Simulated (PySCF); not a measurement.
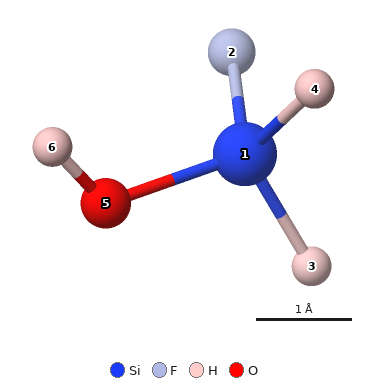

*The starting structure (ball-and-stick view, seen at a tilt; atoms are numbered from 1 in the order of the input).*

**Geometry relaxation of SiH₃OF**

System: SiH₃OF.
Method: RKS PBE0-D4/def2-TZVP, density fitting (PySCF 2.14.0).

Input
```python
import json, numpy as np
from pyscf import gto, scf, dft, mp, cc
EV, BOHR = 27.211386245988, 0.529177210903
mol = gto.M(atom="""
Si -0.339046 0.573690 0.483452
F 0.073876 -0.969538 0.505235
H -0.522995 0.980158 -0.921342
H -1.570450 0.675195 1.301206
O 0.858901 1.503585 1.079191
H 1.041117 1.484524 2.019442
""", basis="def2-tzvp", charge=0, spin=0, max_memory=7225, verbose=0)
def mean_field(mol, dm=None):
    mf = dft.RKS(mol, xc="pbe0").density_fit()
    mf.conv_tol = 1e-9; mf.grids.level = 4
    mf.kernel(dm0=dm)
    if not mf.converged: mf = mf.newton().run(mf.mo_coeff, mf.mo_occ)
    assert mf.converged
    return mf
def d4(mol):
    from pyscf.dispersion.dftd4 import DFTD4Dispersion
    real = gto.M(atom=[(mol.atom_pure_symbol(i), mol.atom_coord(i)) for i in range(6)], unit='B', charge=mol.charge, spin=None, basis='def2-svp', verbose=0)
    r = DFTD4Dispersion(real, xc="pbe0", atm=True).get_dispersion(grad=True); return r["energy"], r["gradient"]
def energy_and_gradient(mol, dm=None):
    mf = mean_field(mol, dm); e, g = d4(mol)
    return mf, (mf.e_tot + e) * EV, (mf.nuc_grad_method().kernel()[:6] + g) * EV / BOHR
out = {}
# rational-function steps on a BFGS-updated Hessian; the first Hessian (eV/A^2) comes from GFN2-xTB
H = np.load("h0.npy"); x = mol.atom_coords(unit="A").ravel(); dm = old = None; trust = 0.2; steps = []
for it in range(90):
    mol.set_geom_(x.reshape(-1, 3), unit="A"); mf, e, g = energy_and_gradient(mol, dm); g = g.ravel(); dm = mf.make_rdm1()
    print(f"relax step {it + 1}: E = {e:.6f} eV, largest force component {abs(g).max():.4f} eV/A", flush=True); steps.append([e, x.reshape(-1, 3).tolist(), (-g).reshape(-1, 3).tolist()])
    if abs(g).max() < 0.008: out['converged'] = True; break
    if old is not None:
        s, z = x - old[0], g - old[1]
        if s @ z > 1e-8: H = H + np.outer(z, z) / (s @ z) - np.outer(H @ s, H @ s) / (s @ H @ s)
        trust = max(0.03, trust / 2) if e > old[2] + 1e-4 else min(0.35, trust * 1.3)
    w, V = np.linalg.eigh(H); w = np.maximum(abs(w), 0.08); f = V.T @ g; M = np.diag(np.append(w, 0.0)); M[-1, :-1] = M[:-1, -1] = f
    dx = V @ (-f / (w - np.linalg.eigvalsh(M)[0])); big = np.linalg.norm(dx.reshape(-1, 3), axis=1).max(); dx *= min(1, trust / big)
    old = (x, g, e); x = x + dx
out.update(energy=e, forces=steps[-1][2], positions=steps[-1][1], steps=steps)
out['s2'] = mf.spin_square()[0]; out['nelec'] = mol.nelec
print(f"Total energy {out['energy']:.6f} eV, <S^2> {out['s2']:.4f}")
json.dump(out, open("out.json", "w"), default=float)
```

Run on 4 threads of Intel Xeon, 31 GiB of memory available, shared host.

Command:
```bash
OMP_NUM_THREADS=4 python run.py
```

What the program printed
```
relax step 1: E = -12687.692020 eV, largest force component 0.0631 eV/A
relax step 2: E = -12687.692070 eV, largest force component 0.0101 eV/A
relax step 3: E = -12687.692074 eV, largest force component 0.0061 eV/A
```

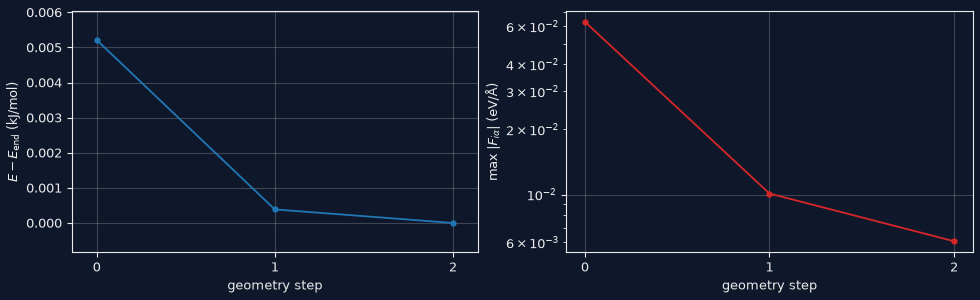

*Progress of the relaxation, step by step (the first geometry is step 0 here and step 1 in the log).*

The atoms keep their places after the best rigid fit (all moves are under 0.005 Å). After 2 geometry steps the energy has fallen by 0.01 kJ/mol. The largest force component goes from 0.063 to 0.0061 eV/Å.

```
Total energy -12687.692074 eV, <S^2> 0.0000
```

Trajectory as extended XYZ (Å, eV, eV/Å), 3 frames, from step=1 to step=3
```
6
Properties=species:S:1:pos:R:3:forces:R:3 step=1 energy=-12687.69202
Si   -0.3390    0.5737    0.4835    0.0152  -0.0631   0.0078
F     0.0739   -0.9695    0.5052   -0.0123   0.0413  -0.0023
H    -0.5230    0.9802   -0.9213   -0.0011   0.0056  -0.0020
H    -1.5704    0.6752    1.3012   -0.0010   0.0068  -0.0013
O     0.8589    1.5036    1.0792    0.0003   0.0091  -0.0014
H     1.0411    1.4845    2.0194   -0.0014  -0.0016  -0.0009
6
Properties=species:S:1:pos:R:3:forces:R:3 step=2 energy=-12687.69207
Si   -0.3394    0.5675    0.4840   -0.0047   0.0101  -0.0044
F     0.0709   -0.9748    0.5086    0.0008  -0.0027   0.0019
H    -0.5235    0.9735   -0.9212    0.0004  -0.0031   0.0003
H    -1.5709    0.6757    1.3010    0.0011  -0.0032   0.0008
O     0.8587    1.4996    1.0768    0.0018  -0.0027   0.0011
H     1.0407    1.4827    2.0171    0.0002  -0.0002   0.0004
6
Properties=species:S:1:pos:R:3:forces:R:3 step=3 energy=-12687.69207
Si   -0.3404    0.5644    0.4841   -0.0011   0.0061   0.0012
F     0.0683   -0.9782    0.5126    0.0009  -0.0051   0.0001
H    -0.5239    0.9669   -0.9221    0.0002  -0.0011   0.0001
H    -1.5716    0.6750    1.3012    0.0001  -0.0004  -0.0004
O     0.8590    1.4959    1.0752   -0.0005  -0.0011  -0.0006
H     1.0409    1.4803    2.0156    0.0000  -0.0001  -0.0003
```

Results in brief

```json
{"quantity": "outcome", "value": "converged"}
{"quantity": "total energy", "value": "−12687.6921 eV"}
{"quantity": "largest force (length of the vector) at the end", "value": "0.006 eV/Å"}
{"quantity": "wall time", "value": "8.8 s (CPU time 28 s)"}
{"quantity": "peak memory", "value": "1.1 GiB"}
```
